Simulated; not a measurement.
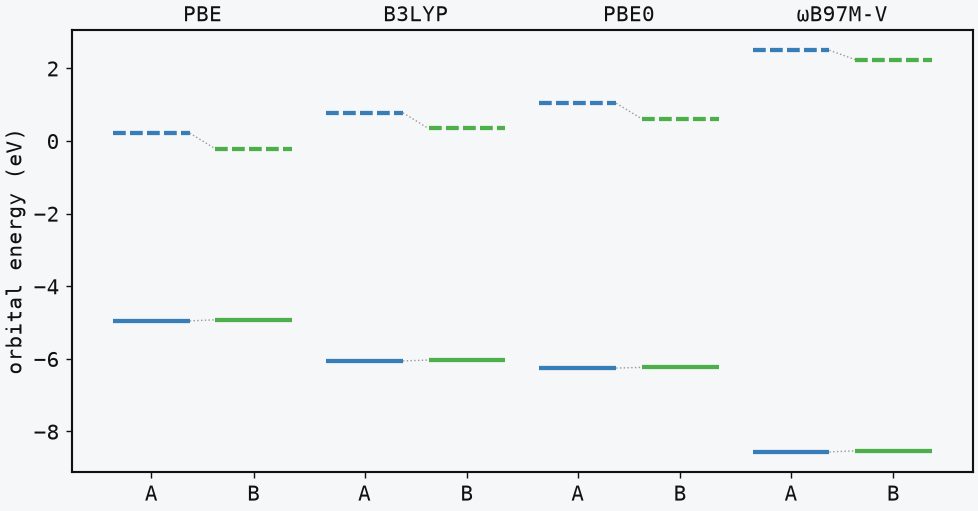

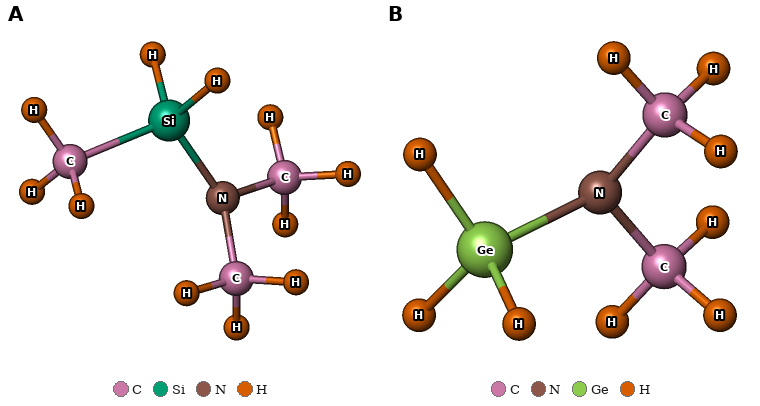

One change: A, C₃H₁₁NSi (SMILES C[SiH2]N(C)C), becomes B, C₂H₉GeN (SMILES C[N](C)[GeH3]). CH₅Si (bound through Si) on N is replaced by GeH₃. HOMO (solid) and LUMO (dashed) computed in def2-TZVPP at PBE0-D4/def2-TZVP geometries, both minima by their frequencies, gas phase. Empty levels above zero depend strongly on the basis.

What does the change do to HOMO and LUMO?

Answer. PBE: the HOMO rises by 0.03 eV, the LUMO falls by 0.43 eV, and the separation goes from 5.17 to 4.71 eV. B3LYP: the HOMO rises by 0.02 eV, the LUMO falls by 0.43 eV, and the separation goes from 6.83 to 6.38 eV. PBE0: the HOMO rises by 0.02 eV, the LUMO falls by 0.43 eV, and the separation goes from 7.29 to 6.84 eV. ωB97M-V: the HOMO rises by 0.03 eV, the LUMO falls by 0.26 eV, and the separation goes from 11.06 to 10.77 eV.

Do the functionals agree on the effect?

Answer. They agree on the direction for both levels; the HOMO shift lies between 0.02 and 0.03 eV and the LUMO shift between −0.43 and −0.26 eV, while the separations themselves differ by up to 6.1 eV between functionals.

Caveats: one conformer of each flexible molecule.
